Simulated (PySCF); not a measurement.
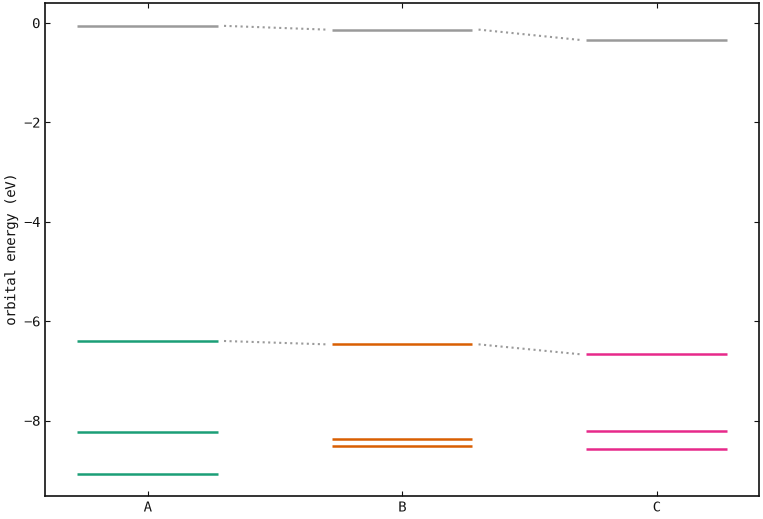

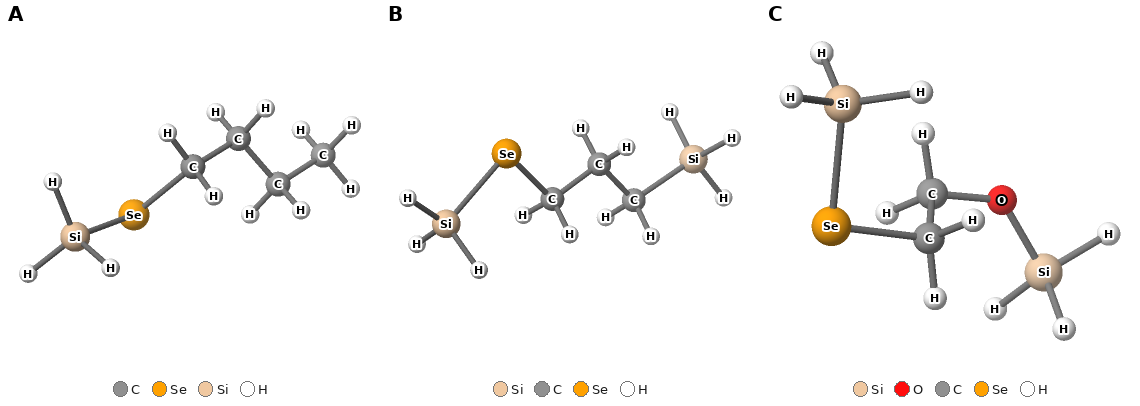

Related molecules: A is C₄H₁₂SeSi, SMILES CCCC[Se][SiH3]; B is C₃H₁₂SeSi₂, SMILES [SiH3]CCC[Se][SiH3]; C is C₂H₁₀OSeSi₂, SMILES [SiH3]OCC[Se][SiH3]. Frontier orbital energies, PBE0/def2-SVPD, PySCF, at a GFN2-xTB geometry (no frequency check); drawn are at most three filled levels and, in grey, the LUMO with any level within 0.03 eV of it; dotted lines join the HOMOs and the LUMOs.

Question: What does the change do to the frontier levels?

Answer: From A to B the HOMO falls by 0.07 eV and the LUMO falls by 0.08 eV, so the separation goes from 6.34 to 6.33 eV. From A to C the HOMO falls by 0.27 eV and the LUMO falls by 0.28 eV, so the separation goes from 6.34 to 6.32 eV.

Caveats, for all or some of the runs: one conformer of a flexible molecule; spin-orbit coupling is left out, and with Se it can shift these levels and split any degenerate set; the tight-binding geometry is rougher than a DFT one and adds to the error.

Run times: 3 timed runs behind this (TDDFT PBE0/def2-SVPD; inputs of 16 to 18 atoms) took 55 to 59 s of wall time each, on one thread of Arm Neoverse V2. The hosts were shared with other jobs.
